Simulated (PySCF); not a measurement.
```xyz
14

C    -1.8942   -0.1947   -0.6127
C    -1.1437    0.2670    0.6374
C     0.3125    0.4289    0.3507
C     1.2154   -0.6436    0.1562
C     2.4627   -0.1588   -0.1172
Cl    3.8837   -1.0477   -0.4220
S     2.4227    1.5732   -0.1116
N     0.8330    1.6241    0.2349
H    -2.9473   -0.3378   -0.3848
H    -1.4873   -1.1336   -0.9809
H    -1.8069    0.5509   -1.3987
H    -1.2714   -0.4692    1.4338
H    -1.5400    1.2249    0.9739
H     0.9602   -1.6841    0.2189
```

Geometry: GFN2-xTB.

These are results of PBE0/def2-SVPD, SCF density, gas phase (PySCF), not measurements.

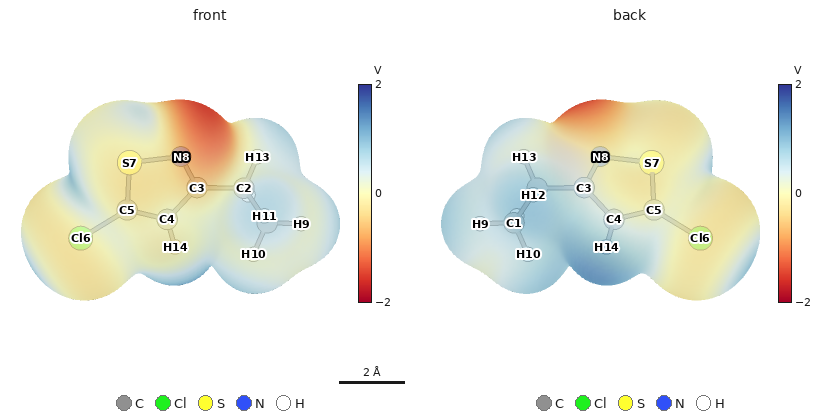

C5H6ClNS (SMILES CCc1cc(Cl)sn1). The electrostatic potential painted on the density surface at 0.002 e/bohr³, seen from the front and from behind; the colour scale runs from red (negative) to blue (positive).

### Describe the electrostatic potential map.

The most negative region (about −1.5 V, or −35 kcal/mol for a unit charge) lies over N8, the most positive (about +1.4 V, or +32 kcal/mol for a unit charge) over H14. Cl6 shows a σ-hole: about +0.8 V, or +18 kcal/mol for a unit charge at the tip opposite its bond, against about −0.2 V on its flanks. N8 is a likely acceptor of a hydrogen bond.

Timing: the TDDFT PBE0/def2-SVPD run behind this (14 atoms in its input) needed 34 s (wall time) on one thread of Arm Neoverse V2, with a peak memory of 0.91 GiB. The host was shared, so the time is rough.
